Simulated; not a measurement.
# CO on Sr(110): change of the work function, part 3 of 6

Wanted: Δφ(θ) for CO/Sr(110), starting from the hollow site.

Plane-wave DFT, PBE, built-in PAW (the session's first sound run).

So far, work function, upper face (eV): step 2 (the clean slab) 2.60.

**3. Adsorbate added, k-mesh 2×3×1, coverage 0.111 ML (continued)**

The steps of the relaxation:

```csv
step,energy less that of the first step (eV),largest force component (eV/Å)
1,0.0000,2.0728
2,-0.0711,0.4368
3,-0.0953,0.1716
4,-0.1113,0.0810
5,-0.1535,0.2261
6,-0.2147,0.5614
7,-0.2921,0.8637
8,-0.4049,0.5254
9,-0.5372,0.9866
10,-0.6111,0.6844
11,-0.4535,1.4581
12,-0.6018,0.6834
13,-0.6331,0.0574
14,-0.6366,0.0223
15,-0.6380,0.0365
16,-0.6381,0.0031
```

Relaxation steps 11, 12 were tried and not accepted.

Forces are held to the 4 operations that the run works with; a distortion that breaks them can't arise in this run.

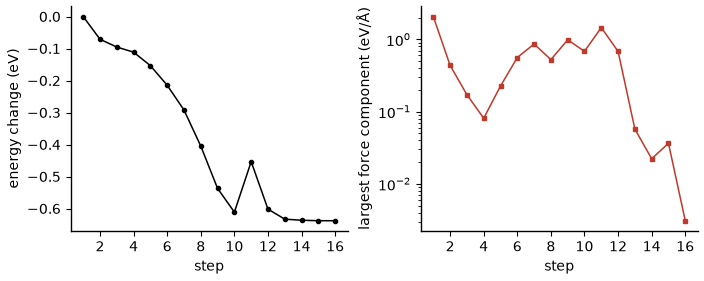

Energy and largest force along the relaxation.

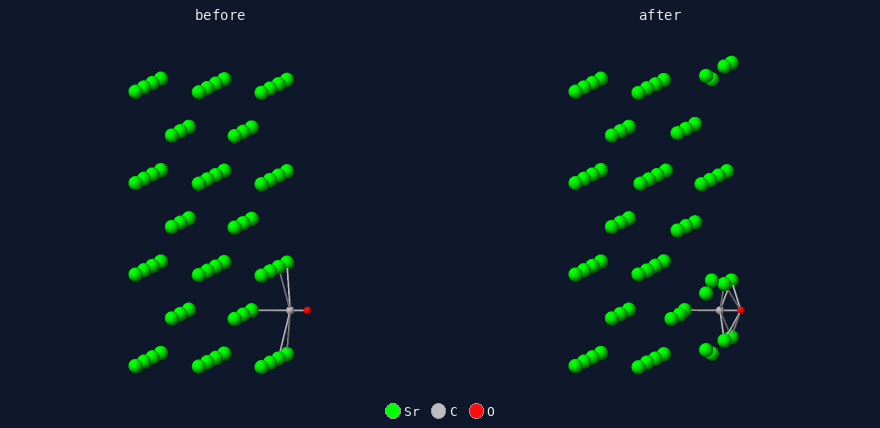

The structure before and after the relaxation, drawn at the same scale. Bonds to atoms that aren't drawn are left out.

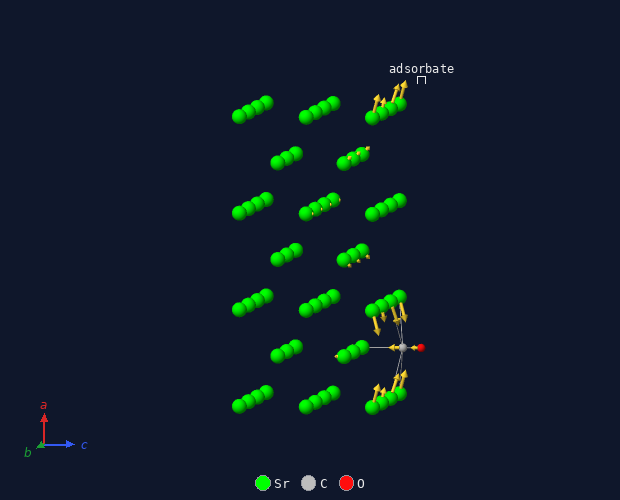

Displacements in the relaxation, scaled; the longest in the cell stands for 1.26 Å. Bonds to atoms that aren't drawn are left out. Some periodic images of atoms are drawn too.

The atoms that moved most (Å):

```
atom      dx      dy      dz  length
Sr25  -1.154  -0.352   0.349   1.256
Sr20  -1.154   0.352   0.349   1.256
Sr10   1.154  -0.352   0.349   1.256
 Sr5   1.154   0.352   0.349   1.256
 C46   0.000   0.000  -0.684   0.684
Sr30  -0.611   0.000   0.124   0.623
Sr15   0.611   0.000   0.124   0.623
 Sr4   0.000   0.000  -0.463   0.463
```

This step gave:

| Item | Value |
| --- | --- |
| energy at zero smearing | -160295.9479 eV |
| work function, upper face | 2.599 eV |
| dipole along the normal | 0.005021 e·Å |

Running mean over 2.15 Å of the planar mean; the ramp of the sawtooth is left out. Table of electron's electrostatic potential energy less the Fermi level by z:

| z (Å) | electron's electrostatic potential energy less the Fermi level (eV) |
| --- | --- |
| 4 | 2.60 |
| 6 | 2.45 |
| 8 | -1.40 |
| 10 | -4.06 |
| 12 | -4.09 |
| 14 | -4.07 |
| 16 | -3.60 |
| 18 | -3.57 |
| 20 | 2.18 |
| 22 | 2.59 |
| 24 | 2.60 |

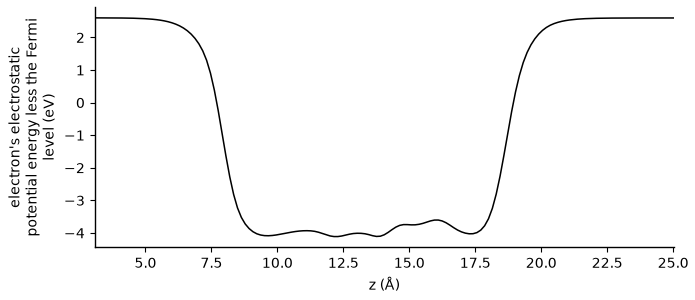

Electron's electrostatic potential energy less the Fermi level against z.

The relaxation took 16 steps and lowered the energy by 0.64 eV; the largest force on the free atoms ends at 0.0031 eV/Å.

The covered face has 2.60 eV, -0.00 eV against the clean one; the bare back face has moved by +0.00 eV, a measure of how thin the slab is. The added atoms end 0.2 Å over the highest substrate atom on average, so this is no overlayer any more.

**4. The covered slab, k-mesh 3×4×1, coverage 0.25 ML**

System of this step: CO/Sr(110). The cell holds 22 atoms: 20 Sr, 1 C and 1 O. Cell: a = 12.160 Å, b = 8.598 Å, c = 28.098 Å, α = 90.0°, β = 90.0°, γ = 90.0°. Vacuum lies along c.

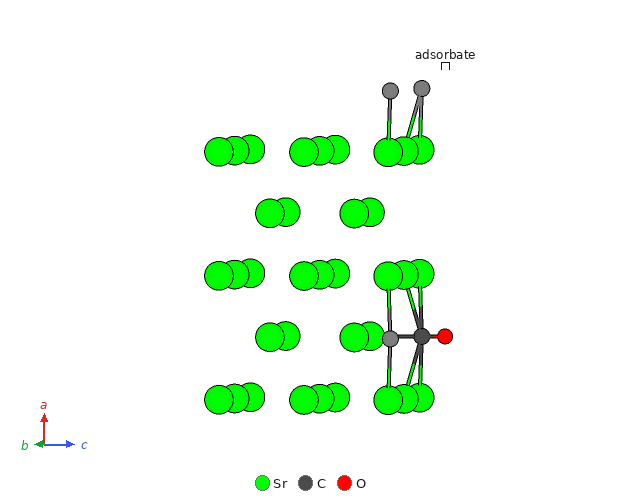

The cell of this step (strontium green, carbon dark grey, oxygen red). Some periodic images of atoms are drawn too.

Another coverage, to see how the dipoles act on each other as their distance changes.

input.yaml

```yaml
crystal:
  lattice:
    - [12.16, 0.0, 0.0]
    - [0.0, 8.5984184592, 0.0]
    - [0.0, 0.0, 28.0982307947]
  atoms:
    - { symbol: Sr, position: [0.0, 0.0, 0.3203048642] }
    - { symbol: Sr, position: [0.25, 0.25, 0.3968080658] }
    - { symbol: Sr, position: [0.0, 0.0, 0.4711283485] }
    - { symbol: Sr, position: [0.25, 0.25, 0.5464648927] }
    - { symbol: Sr, position: [0.0, 0.0, 0.620616683] }
    - { symbol: Sr, position: [0.0, 0.5, 0.3203048642] }
    - { symbol: Sr, position: [0.25, 0.75, 0.3968080658] }
    - { symbol: Sr, position: [0.0, 0.5, 0.4711283485] }
    - { symbol: Sr, position: [0.25, 0.75, 0.5464648927] }
    - { symbol: Sr, position: [0.0, 0.5, 0.620616683] }
    - { symbol: Sr, position: [0.5, 0.0, 0.3203048642] }
    - { symbol: Sr, position: [0.75, 0.25, 0.3968080658] }
    - { symbol: Sr, position: [0.5, 0.0, 0.4711283485] }
    - { symbol: Sr, position: [0.75, 0.25, 0.5464648927] }
    - { symbol: Sr, position: [0.5, 0.0, 0.620616683] }
    - { symbol: Sr, position: [0.5, 0.5, 0.3203048642] }
    - { symbol: Sr, position: [0.75, 0.75, 0.3968080658] }
    - { symbol: Sr, position: [0.5, 0.5, 0.4711283485] }
    - { symbol: Sr, position: [0.75, 0.75, 0.5464648927] }
    - { symbol: Sr, position: [0.5, 0.5, 0.620616683] }
    - { symbol: C, position: [0.25, 0.25, 0.6384113977] }
    - { symbol: O, position: [0.25, 0.25, 0.6796951358] }
kpoints:
  mp_grid: { grid: [3, 4, 1] }
hamiltonian:
  xc: pbe
scf:
  occupations: { method: fermi_dirac, width: 0.1 }
  convergence: { dr2_threshold: 1.0e-08 }
efield:
  axis: 3
  dipole_correction: true
  ramp_position: 0.97
  ramp_width: 0.06
relax:
  f_tol: 0.02
  max_steps: 60
  constraints: [{ sites: [0, 1, 5, 6, 10, 11, 15, 16] }]
output:
  bader: true
  dos: { projected: true, e_range: [-8, 4] }
  write_potential: true
  write_density: true
  volumetric_format: npy
  elf: true
```

Run with:

```bash
dft run input.yaml --threads 8 --pin off --max-ram 12288MiB --backend cpu --events-out ev --progress --plain --runs-dir out
```

Numbers of over 12 decimals in the logs are rounded to 6 here.

Log:

```text
[...]
Crystal: 22 atoms, lattice volume = 2937.860 Å³
Basis set: ecut = 420 eV, 57365 PW (Γ), exchange–correlation on 180×120×384 points (8 copies of the dense FFT grid, shifted against one another)
Bands: 127, of which v1, the nominal top of the filled ones, is band 105 counted from 1 (104 counted from 0)
Symmetry: 4 space group operations
[...]
k-points: 6 of 12
[...]
SCF iter   1: F=—  HF=-71697.103571 eV  |F-HF|=—  |Δ(HF+E_count)|=         —  Δρ=2.90e-3  dr2=5.04e0  ethr=1.77e-3  p=-0.245 e·Å  D=-1.51e-2 V/Å  ΔV_dip=0.42 eV  dr2_dipole=1.82e0  V_vac-E_F(+/−)=2.65/2.22 eV  ⟨swp⟩=19.7  Hψ=5736  notcnv=0
[...]
SCF iter  11: F=-71696.876895 eV  HF=-71696.876895 eV  |F-HF|=1.79e-8  |Δ(HF+E_count)|=   1.05e-8  Δρ=2.68e-7  dr2=3.92e-9  ethr=4.76e-12  p=-0.015 e·Å  D=-9.46e-4 V/Å  ΔV_dip=0.03 eV  dr2_dipole=1.39e-11  V_vac-E_F(+/−)=2.63/2.60 eV  ⟨swp⟩=11.7  Hψ=5745  notcnv=0
SCF 1 converged in 11 iterations: F = -71696.876895 eV  dr2 = 3.92e-9
[...]
relax step   1: F+E_penalty+E_count = -71696.87689471 eV  Δ(F+E_penalty+E_count) = +0.000e0 eV  max|allowed force component| = 2.082e0 eV/Å  Δτ_max = 0.0000 Å  (11 SCF iters, accepted)
[...]
SCF iter  10: F=-71696.947573 eV  HF=-71696.947573 eV  |F-HF|=1.70e-8  |Δ(HF+E_count)|=   1.48e-7  Δρ=2.88e-7  dr2=4.53e-9  ethr=4.76e-12  p=-0.034 e·Å  D=-2.09e-3 V/Å  ΔV_dip=0.06 eV  dr2_dipole=9.36e-11  V_vac-E_F(+/−)=2.66/2.60 eV  ⟨swp⟩=12.8  Hψ=6720  notcnv=0
SCF 2 converged in 10 iterations: F = -71696.947573 eV  dr2 = 4.53e-9
relax step   2: F+E_penalty+E_count = -71696.94757279 eV  Δ(F+E_penalty+E_count) = -7.068e-2 eV  max|allowed force component| = 4.318e-1 eV/Å  Δτ_max = 0.1846 Å  (10 SCF iters, accepted)
SCF iter   1: F=—  HF=-71696.991517 eV  |F-HF|=—  |Δ(HF+E_count)|=         —  Δρ=2.16e-3  dr2=2.25e-1  ethr=6.94e-4  p=-0.034 e·Å  D=-2.09e-3 V/Å  ΔV_dip=0.06 eV  dr2_dipole=6.47e-5  V_vac-E_F(+/−)=2.67/2.61 eV  ⟨swp⟩=4.2  Hψ=1825  notcnv=0
[...]
SCF iter  10: F=-71696.974326 eV  HF=-71696.974326 eV  |F-HF|=2.01e-9  |Δ(HF+E_count)|=   2.51e-8  Δρ=1.78e-7  dr2=1.28e-9  ethr=4.76e-12  p=-0.042 e·Å  D=-2.58e-3 V/Å  ΔV_dip=0.07 eV  dr2_dipole=1.30e-13  V_vac-E_F(+/−)=2.67/2.60 eV  ⟨swp⟩=12.0  Hψ=5821  notcnv=0
SCF 3 converged in 10 iterations: F = -71696.974326 eV  dr2 = 1.28e-9
relax step   3: F+E_penalty+E_count = -71696.97432611 eV  Δ(F+E_penalty+E_count) = -2.675e-2 eV  max|allowed force component| = 1.605e-1 eV/Å  Δτ_max = 0.0804 Å  (10 SCF iters, accepted)
[... from here on, the SCF cycles and remarks between the steps are left out ...]
relax step   4: F+E_penalty+E_count = -71696.99592467 eV  Δ(F+E_penalty+E_count) = -2.160e-2 eV  max|allowed force component| = 1.740e-1 eV/Å  Δτ_max = 0.0841 Å  (10 SCF iters, accepted)
relax step   5: F+E_penalty+E_count = -71697.05372696 eV  Δ(F+E_penalty+E_count) = -5.780e-2 eV  max|allowed force component| = 4.236e-1 eV/Å  Δτ_max = 0.1902 Å  (10 SCF iters, accepted)
relax step   6: F+E_penalty+E_count = -71697.12012848 eV  Δ(F+E_penalty+E_count) = -6.640e-2 eV  max|allowed force component| = 6.339e-1 eV/Å  Δτ_max = 0.1942 Å  (11 SCF iters, accepted)
relax step   7: F+E_penalty+E_count = -71697.21573956 eV  Δ(F+E_penalty+E_count) = -9.561e-2 eV  max|allowed force component| = 1.090e0 eV/Å  Δτ_max = 0.1950 Å  (11 SCF iters, accepted)
relax step   8: F+E_penalty+E_count = -71697.33296370 eV  Δ(F+E_penalty+E_count) = -1.172e-1 eV  max|allowed force component| = 1.418e0 eV/Å  Δτ_max = 0.1954 Å  (11 SCF iters, accepted)
relax step   9: F+E_penalty+E_count = -71697.45348540 eV  Δ(F+E_penalty+E_count) = -1.205e-1 eV  max|allowed force component| = 1.809e0 eV/Å  Δτ_max = 0.1920 Å  (11 SCF iters, accepted)
relax step  10: F+E_penalty+E_count = -71697.55792336 eV  Δ(F+E_penalty+E_count) = -1.044e-1 eV  max|allowed force component| = 4.975e-1 eV/Å  Δτ_max = 0.1941 Å  (9 SCF iters, accepted)
relax step  11: F+E_penalty+E_count = -71697.53154922 eV  Δ(F+E_penalty+E_count) = +2.637e-2 eV  max|allowed force component| = 6.422e-1 eV/Å  Δτ_max = 0.1914 Å  (10 SCF iters, rejected (line search))
relax step  12: F+E_penalty+E_count = -71697.56413114 eV  Δ(F+E_penalty+E_count) = -6.208e-3 eV  max|allowed force component| = 4.963e-1 eV/Å  Δτ_max = 0.0935 Å  (9 SCF iters, accepted)
relax step  13: F+E_penalty+E_count = -71697.60558541 eV  Δ(F+E_penalty+E_count) = -4.145e-2 eV  max|allowed force component| = 1.706e-1 eV/Å  Δτ_max = 0.1000 Å  (10 SCF iters, accepted)
SCF iter   1: F=—  HF=-71697.606700 eV  |F-HF|=—  |Δ(HF+E_count)|=         —  Δρ=3.11e-4  dr2=5.12e-3  ethr=5.72e-5  p=0.008 e·Å  D=4.79e-4 V/Å  ΔV_dip=-0.01 eV  dr2_dipole=3.51e-4  V_vac-E_F(+/−)=2.59/2.60 eV  ⟨swp⟩=3.0  Hψ=1726  notcnv=0
[...]
SCF iter   7: F=-71697.607278 eV  HF=-71697.607278 eV  |F-HF|=3.96e-9  |Δ(HF+E_count)|=   7.26e-8  Δρ=3.74e-7  dr2=9.34e-9  ethr=4.76e-12  p=0.009 e·Å  D=5.55e-4 V/Å  ΔV_dip=-0.02 eV  dr2_dipole=5.14e-11  V_vac-E_F(+/−)=2.58/2.60 eV  ⟨swp⟩=10.3  Hψ=6393  notcnv=0
SCF 14 converged in 7 iterations: F = -71697.607278 eV  dr2 = 9.34e-9
relax step  14: F+E_penalty+E_count = -71697.60727822 eV  Δ(F+E_penalty+E_count) = -1.693e-3 eV  max|allowed force component| = 8.821e-3 eV/Å  Δτ_max = 0.0293 Å  (7 SCF iters, accepted)
[...]
SCF converged after 7 iterations
Free energy (F): -71697.607278 eV
[...]
Internal energy: -71696.759315 eV  (E = F + TS)
E sigma→0 (E₀):  -71697.183297 eV
Entropy (-TS):   -0.847963 eV (-38.544 meV/atom)
Fermi energy:    0.385728 eV
Dipole field:    D = 0.000558 V/Å  (p = 0.009052 e·Å, saw-weighted, corrected)
Work function:   Φ+ = 2.5841 eV   Φ− = 2.5997 eV
[...]
--- Forces (eV/Å), atoms counted from 1 ---
  atom   1  Sr    -0.00627566    -0.00261509     0.07367391
  atom   2  Sr     0.00000000     0.00000000    -0.29197263
  atom   3  Sr     0.00278692     0.00537168    -0.00229415
  atom   4  Sr     0.00000000     0.00000000    -0.00577250
  atom   5  Sr    -0.00203611    -0.00172788     0.00365725
  atom   6  Sr    -0.00627566     0.00261509     0.07367391
  atom   7  Sr     0.00000000     0.00000000    -0.04270333
  atom   8  Sr     0.00278692    -0.00537168    -0.00229415
  atom   9  Sr     0.00000000     0.00000000    -0.00882107
  atom  10  Sr    -0.00203611     0.00172788     0.00365725
  atom  11  Sr     0.00627566    -0.00261509     0.07367391
  atom  12  Sr     0.00000000     0.00000000     0.03352272
  atom  13  Sr    -0.00278692     0.00537168    -0.00229415
  atom  14  Sr     0.00000000     0.00000000     0.00226331
  atom  15  Sr     0.00203611    -0.00172788     0.00365725
  atom  16  Sr     0.00627566     0.00261509     0.07367391
  atom  17  Sr     0.00000000     0.00000000     0.00860057
  atom  18  Sr    -0.00278692    -0.00537168    -0.00229415
  atom  19  Sr     0.00000000     0.00000000     0.00627741
  atom  20  Sr     0.00203611     0.00172788     0.00365725
  atom  21  C      0.00000000     0.00000000     0.00350296
  atom  22  O      0.00000000     0.00000000    -0.00505592
  max |Σ_I F_I| component: 1.04e-5 eV/Å
--- Band table (eV; the first three rows and the last of 6) ---
  k-point 0: bands = [... 101 lower, -0.0011, 0.1291, 0.3971, 0.4032, 0.4336, 0.4559, 0.6163, 0.6603, ... 18 higher]
  k-point 1: bands = [... 101 lower, 0.0983, 0.1649, 0.2347, 0.3053, 0.4639, 0.5644, 0.6571, 0.6964, ... 18 higher]
  k-point 2: bands = [... 101 lower, 0.1331, 0.2714, 0.2773, 0.3449, 0.4719, 0.5530, 0.6385, 0.6852, ... 18 higher]
  k-point 5: bands = [... 101 lower, 0.1629, 0.2397, 0.2480, 0.3050, 0.3940, 0.4705, 0.6625, 0.7004, ... 18 higher]
--- Relaxed structure (14 steps of the walk, 13 accepted, 0 SCFs on fresh bases) ---
  F+E_penalty+E_count = -71697.60727822 eV   max|allowed force component| = 8.821e-3 eV/Å
  atoms:
    - { symbol: Sr, position: [0.0, 0.0, 0.320305] }
    - { symbol: Sr, position: [0.25, 0.25, 0.396808] }
    - { symbol: Sr, position: [-0.013603, -0.00150334, 0.473947] }
    - { symbol: Sr, position: [0.25, 0.25, 0.529952] }
    - { symbol: Sr, position: [0.095208, 0.040044, 0.632950] }
    - { symbol: Sr, position: [0.0, 0.5, 0.320305] }
    - { symbol: Sr, position: [0.25, 0.750000, 0.396808] }
    - { symbol: Sr, position: [-0.013603, 0.501503, 0.473947] }
    - { symbol: Sr, position: [0.25, 0.750000, 0.538255] }
    - { symbol: Sr, position: [0.095208, 0.459956, 0.632950] }
    - { symbol: Sr, position: [0.5, 0.0, 0.320305] }
    - { symbol: Sr, position: [0.750000, 0.25, 0.396808] }
    - { symbol: Sr, position: [0.513603, -0.00150334, 0.473947] }
    - { symbol: Sr, position: [0.750000, 0.25, 0.563160] }
    - { symbol: Sr, position: [0.404792, 0.040044, 0.632950] }
    - { symbol: Sr, position: [0.5, 0.5, 0.320305] }
    - { symbol: Sr, position: [0.750000, 0.750000, 0.396808] }
    - { symbol: Sr, position: [0.513603, 0.501503, 0.473947] }
    - { symbol: Sr, position: [0.750000, 0.750000, 0.560513] }
    - { symbol: Sr, position: [0.404792, 0.459956, 0.632950] }
    - { symbol: C, position: [0.25, 0.25, 0.614084] }
    - { symbol: O, position: [0.25, 0.25, 0.663900] }
--- Bader charges: 22 sites ---
  site symbol  charge [e]  shift [e]
     0     Sr     -0.1765     0.0000
     1     Sr      0.0991     0.0000
     2     Sr      0.1041     0.0000
     3     Sr      0.5843     0.0002
     4     Sr      0.5191     0.0000
     5     Sr     -0.1765     0.0000
     6     Sr      0.2135     0.0000
     7     Sr      0.1041     0.0000
     8     Sr     -0.2096     0.0000
     9     Sr      0.5191     0.0000
    10     Sr     -0.1765     0.0000
    11     Sr      0.1426     0.0000
    12     Sr      0.1041     0.0000
    13     Sr      0.0139     0.0000
    14     Sr      0.5191     0.0000
    15     Sr     -0.1765     0.0000
    16     Sr      0.1166     0.0000
    17     Sr      0.1041     0.0000
    18     Sr     -0.1656     0.0000
    19     Sr      0.5191     0.0000
    20      C     -1.2648     0.0052
    21      O     -1.3169     0.0053
  estimated error of the sums over rays = 5.1e-4 e
```

Elapsed: 8.9 min, on 8 threads of Arm Neoverse V2, shared host; peak memory 9.4 GiB.

Step by step:

```csv
step,energy less that of the first step (eV),largest force component (eV/Å)
1,0.0000,2.0817
2,-0.0707,0.4318
3,-0.0974,0.1605
4,-0.1190,0.1740
5,-0.1768,0.4236
6,-0.2432,0.6339
7,-0.3388,1.0902
8,-0.4561,1.4176
9,-0.5766,1.8090
10,-0.6810,0.4975
11,-0.6547,0.6422
12,-0.6872,0.4963
13,-0.7287,0.1706
14,-0.7304,0.0088
```

Relaxation step 11 was tried and not accepted.

The run keeps the 4 symmetry operations that it works with, so distortions that break them were not tested.

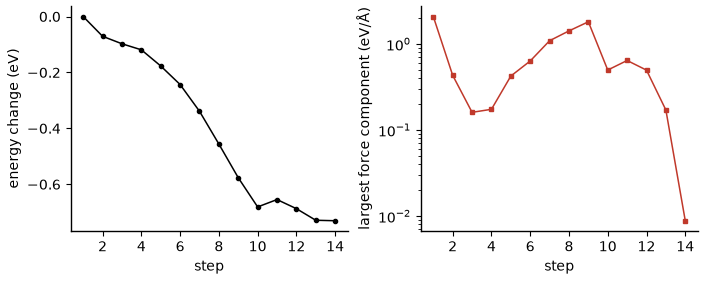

Energy and largest force along the relaxation.

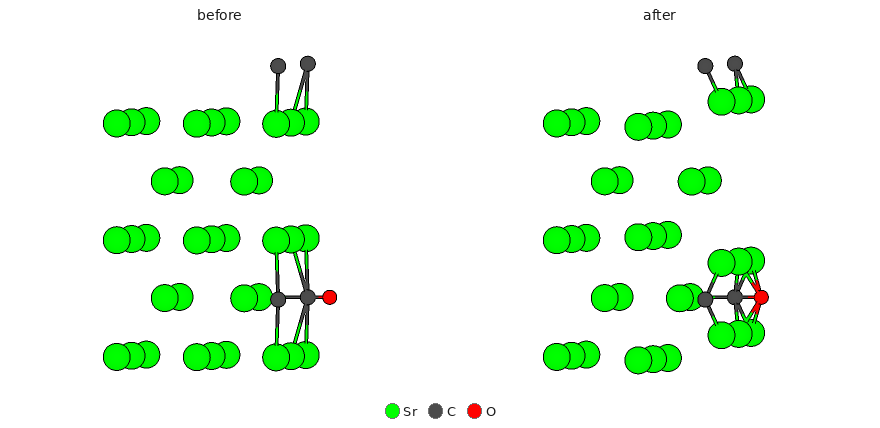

The structure before and after the relaxation, drawn at the same scale.

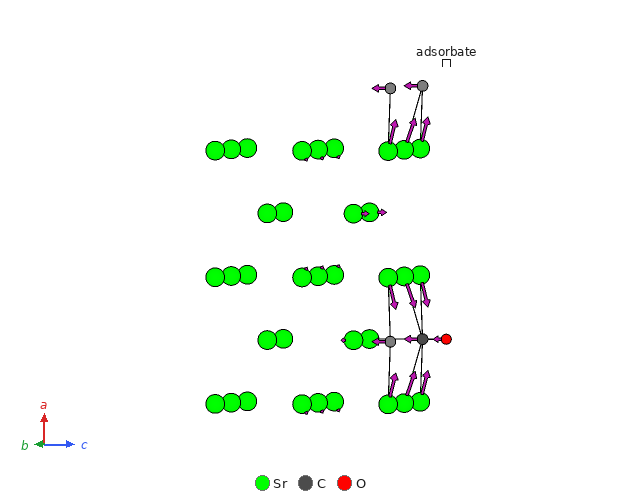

Displacements in the relaxation, scaled; the longest in the cell stands for 1.26 Å. Some periodic images of atoms are drawn too.

The atoms that moved most (Å):

```csv
atom,dx,dy,dz,length
Sr10,1.158,-0.344,0.347,1.257
Sr5,1.158,0.344,0.347,1.257
Sr15,-1.158,0.344,0.347,1.257
Sr20,-1.158,-0.344,0.347,1.257
C21,0.000,0.000,-0.684,0.684
Sr14,0.000,0.000,0.469,0.469
Sr4,0.000,0.000,-0.464,0.464
O22,0.000,0.000,-0.444,0.444
```

Final coordinates:

```cif
data_structure
_symmetry_space_group_name_H-M 'P 1'
_symmetry_Int_Tables_number 1
_cell_length_a 12.1600
_cell_length_b 8.5984
_cell_length_c 28.0982
_cell_angle_alpha 90.000
_cell_angle_beta 90.000
_cell_angle_gamma 90.000
_cell_volume 2937.86
loop_
_atom_site_label
_atom_site_type_symbol
_atom_site_fract_x
_atom_site_fract_y
_atom_site_fract_z
_atom_site_occupancy
Sr1 Sr 0.00000 0.00000 0.32030 1
Sr2 Sr 0.25000 0.25000 0.39681 1
Sr3 Sr 0.98640 0.99850 0.47395 1
Sr4 Sr 0.25000 0.25000 0.52995 1
Sr5 Sr 0.09521 0.04004 0.63295 1
Sr6 Sr 0.00000 0.50000 0.32030 1
Sr7 Sr 0.25000 0.75000 0.39681 1
Sr8 Sr 0.98640 0.50150 0.47395 1
Sr9 Sr 0.25000 0.75000 0.53825 1
Sr10 Sr 0.09521 0.45996 0.63295 1
Sr11 Sr 0.50000 0.00000 0.32030 1
Sr12 Sr 0.75000 0.25000 0.39681 1
Sr13 Sr 0.51360 0.99850 0.47395 1
Sr14 Sr 0.75000 0.25000 0.56316 1
Sr15 Sr 0.40479 0.04004 0.63295 1
Sr16 Sr 0.50000 0.50000 0.32030 1
Sr17 Sr 0.75000 0.75000 0.39681 1
Sr18 Sr 0.51360 0.50150 0.47395 1
Sr19 Sr 0.75000 0.75000 0.56051 1
Sr20 Sr 0.40479 0.45996 0.63295 1
C21 C 0.25000 0.25000 0.61408 1
O22 O 0.25000 0.25000 0.66390 1
```

Numbers from this step:

| Property | Result |
| --- | --- |
| energy at zero smearing | -71697.1833 eV |
| work function, upper face | 2.584 eV |
| dipole along the normal | 0.009052 e·Å |

[end of part 3 of 6]

[Logs are printed without paths, hosts, clocks, repeated set-up lines and the standing remarks that a program may print on its own settings, such as how far it seeks lower states.]

[Hosts, paths, dates, database ids (printed as entryN), source tags and the programs' standing remarks are cut or masked in the printed files.]

[Maps of the electrostatic potential energy from the program leave out the sawtooth potential of an applied field or a dipole correction, so their vacuum need not be flat; planar profiles and work functions include it.]
